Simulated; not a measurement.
**C4H5N: vertical energies of changing the electron count in Python**

The task is vertical energies of changing the electron count, for C4H5N. SMILES: C=CC1=NC1.

All numbers are computed with the Python package of the program. Level of theory: r2SCAN/def2-SVPD.

### Step 1. The structure

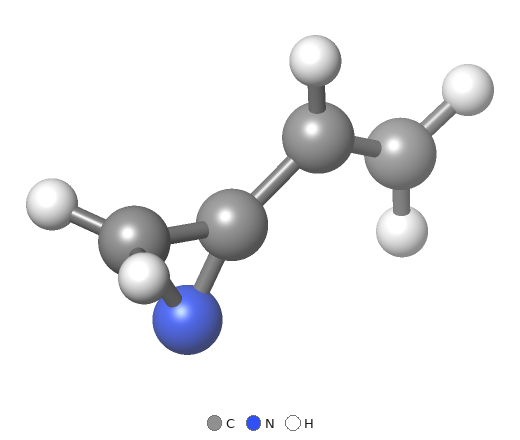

The starting structure, viewed from a chosen angle; carbon grey, nitrogen blue, hydrogen white.

The script holds or builds the structure itself.

### Step 2. The code

Contents of c4h5n_ip.py:

```python
"""Vertical ionisation energy and electron affinity of C4H5N."""

import dft as az


def total_energy(molecule, charge=0, unpaired=0):
    calc = (
        molecule.calculation()
        .basis(gaussian="def2-SVPD")
        .functional("r2SCAN")
        .accuracy("medium")
        .scf(lower_state_search="light")
    )
    if charge:
        calc = calc.charge(charge)
    if unpaired:
        calc = calc.spin("collinear", total=unpaired)
    return calc.run(threads=1, backend="cpu").report["free_energy_ev"]

geometry_ang = [
    ("C", [-1.6908, -0.2738, -0.836]),
    ("C", [-0.7844, -0.4171, 0.1363]),
    ("C", [0.4797, 0.2234, -0.0257]),
    ("N", [1.2783, 0.931, -0.675]),
    ("C", [1.667, 0.3288, 0.7178]),
    ("H", [-1.4826, 0.3113, -1.729]),
    ("H", [-2.6672, -0.741, -0.7605]),
    ("H", [-0.9757, -0.9952, 1.0299]),
    ("H", [2.4184, -0.4424, 0.6507]),
    ("H", [1.7572, 1.0751, 1.4914]),
]
c4h5n = az.Crystal.molecule()
for symbol, xyz in geometry_ang:
    c4h5n = c4h5n.atom(symbol, xyz)

# delta-SCF style differences, no relaxation
parent = total_energy(c4h5n, 0, 0)
cation = total_energy(c4h5n, 1, 1)
print(f"E(N)   = {parent:.5f} eV")
print(f"E(N-1) = {cation:.5f} eV  (1 unpaired)")
print(f"vertical ionisation energy {cation - parent:.3f} eV")
anion = total_energy(c4h5n, -1, 1)
print(f"E(N+1) = {anion:.5f} eV  (1 unpaired)")
print(f"vertical electron affinity {parent - anion:.3f} eV" + ("" if anion < parent else " (unbound in this basis)"))
print(f"fundamental gap IP - EA = {cation + anion - 2 * parent:.3f} eV")
```

### Step 3. The input behind the calls

The package turns the script's settings into the engine's input (first run):

```yaml
crystal:
  periodic: [false, false, false]
  atoms:
    - { symbol: C, position_ang: [-1.6908, -0.2738, -0.836] }
    - { symbol: C, position_ang: [-0.7844, -0.4171, 0.1363] }
    - { symbol: C, position_ang: [0.4797, 0.2234, -0.0257] }
    - { symbol: "N", position_ang: [1.2783, 0.931, -0.675] }
    - { symbol: C, position_ang: [1.667, 0.3288, 0.7178] }
    - { symbol: H, position_ang: [-1.4826, 0.3113, -1.729] }
    - { symbol: H, position_ang: [-2.6672, -0.741, -0.7605] }
    - { symbol: H, position_ang: [-0.9757, -0.9952, 1.0299] }
    - { symbol: H, position_ang: [2.4184, -0.4424, 0.6507] }
    - { symbol: H, position_ang: [1.7572, 1.0751, 1.4914] }
accuracy: medium
basis:
  gaussian:
    orbitals: def2-SVPD
hamiltonian:
  xc: r2scan
scf:
  lower_state_search: light
```

### Step 4. Launch

On the command line:

```
> python c4h5n_ip.py
```

Standard output:

```text
E(N)   = -5708.98094 eV
E(N-1) = -5699.34834 eV  (1 unpaired)
vertical ionisation energy 9.633 eV
E(N+1) = -5708.92286 eV  (1 unpaired)
vertical electron affinity -0.058 eV (unbound in this basis)
fundamental gap IP - EA = 9.691 eV
```

Run time: 78 s. Hardware: 1 thread of Arm Neoverse V1, shared host; peak memory 0.41 GiB.

### Step 5. What changed from run to run

The engine's inputs for the other runs:

Run 2, against run 1:

```diff
@@ -19,0 +20,4 @@
+magnetization:
+  spin_polarized: true
+  initial_magnetization: 1.0
+total_charge: 1.0
```

Run 3, against run 1:

```diff
@@ -19,0 +20,4 @@
+magnetization:
+  spin_polarized: true
+  initial_magnetization: 1.0
+total_charge: -1.0
```

Lines on the test bed's own set-up are left out of the output.

### Step 6. The engine's runs

One row for each of the 3 runs:

| run | system | unpaired or total moment | energy (eV) | <S²> | SCF cycles | CPU time (s) |
| --- | --- | --- | --- | --- | --- | --- |
| 1 | C4H5N | not set | -5708.9809 | 0.00 | 18 | 6.2 |
| 2 | C4H5N, charge +1 | 1 | -5699.3483 | 0.77 | 57 | 58 |
| 3 | C4H5N, charge -1 | 1 | -5708.9229 | 0.76 | 22 | 14 |

Totals carry meaning only in balanced differences at one level of theory.

### Step 7. What came out

| quantity | value |
| --- | --- |
| vertical ionisation energy | 9.633 eV |
| vertical electron affinity | -0.058 eV |
| runs compared | 3 |

In words: The ionisation energy is a difference of two total energies at the neutral geometry. The added electron isn't bound in this basis, so the negative affinity reflects the basis as much as the molecule. At this unrelaxed geometry removing an electron costs 9.63 eV and an added one is unbound in this basis (by 0.06 eV). Caveats:
- The geometry is a force-field or estimated start, not a minimum of this method, and the basis set is short of its limit. All parts are taken at fixed geometry, without zero-point energy. At an unrelaxed start these energies can be a whole eV from those at the minimum, and a small affinity can change sign.
- A negative electron affinity means that the anion is unbound here; its size hangs on the basis and tends to about zero as the basis grows, and so does its part in any gap built on it.
